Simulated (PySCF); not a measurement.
Consider CH8BPSi (SMILES CBP[SiH3]).

```yaml
atoms:
  - { symbol: C, position_ang: [2.1765, 0.1512, 0.0491] }
  - { symbol: B, position_ang: [0.8236, -0.4955, -0.4300] }
  - { symbol: P, position_ang: [-0.5624, -0.9186, 0.7169] }
  - { symbol: Si, position_ang: [-2.3146, 0.1545, -0.1319] }
  - { symbol: H, position_ang: [2.3617, 1.0797, -0.4922] }
  - { symbol: H, position_ang: [3.0195, -0.4993, -0.1851] }
  - { symbol: H, position_ang: [2.2170, 0.3757, 1.1137] }
  - { symbol: H, position_ang: [0.6969, -0.8155, -1.5534] }
  - { symbol: H, position_ang: [-0.2915, -0.1091, 1.8030] }
  - { symbol: H, position_ang: [-2.6778, -0.5413, -1.3650] }
  - { symbol: H, position_ang: [-2.0786, 1.5734, -0.4263] }
  - { symbol: H, position_ang: [-3.3692, 0.0441, 0.8750] }
```

Geometry: GFN2-xTB.

The calculation used PySCF, PBE0/pcSseg-1, SCF density, gas phase, non-relativistic.

> Predict the electron density and electron localisation function between the atoms.

C–B (1.57 Å): ρ is about 1.4 e/Å³ halfway; the ELF peaks at about 1 between the atoms: a covalent bond.
B–P (1.85 Å): the density is about 1.1 e/Å³ at the midpoint; the ELF peaks at about 0.95 between the atoms; localised, covalent bonding.
C–H (1.09 Å): ρ at the midpoint is about 2 e/Å³; the ELF climbs to about 1 towards the hydrogen, as it does in any bond to H (a covalent bond by its length).
B–H (1.17 Å): ρ is about 1.3 e/Å³ halfway; the ELF climbs to about 1 towards the hydrogen (a covalent bond by its length).

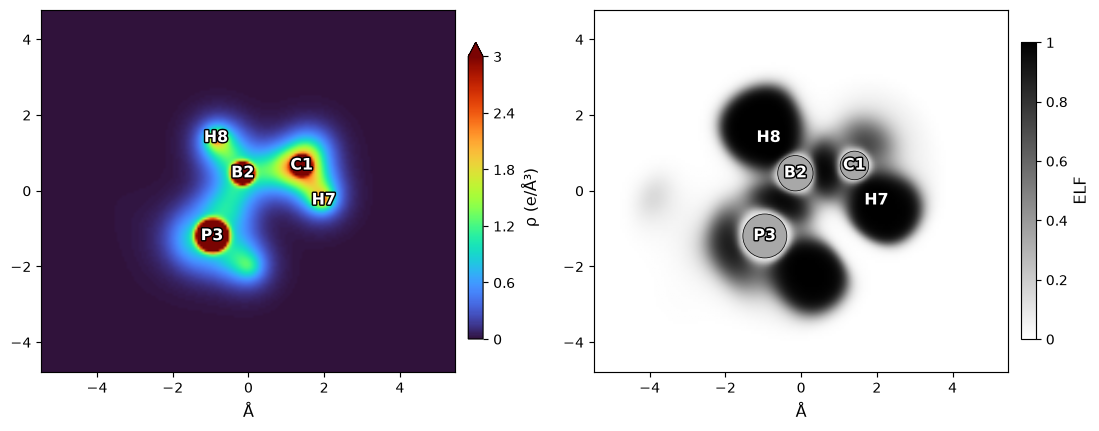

Computed electron density and electron localisation function on the plane of atoms C1, B2 and H8, in this order. Grey discs cover the atomic cores in the ELF map. 

Timing: a run of the PBE0/pcSseg-1 NMR shielding calculation behind this (12 atoms in its input) took 17 s of wall time on one thread of Arm Neoverse V1, with a peak memory of 0.58 GiB. The host was shared, so the time is rough.
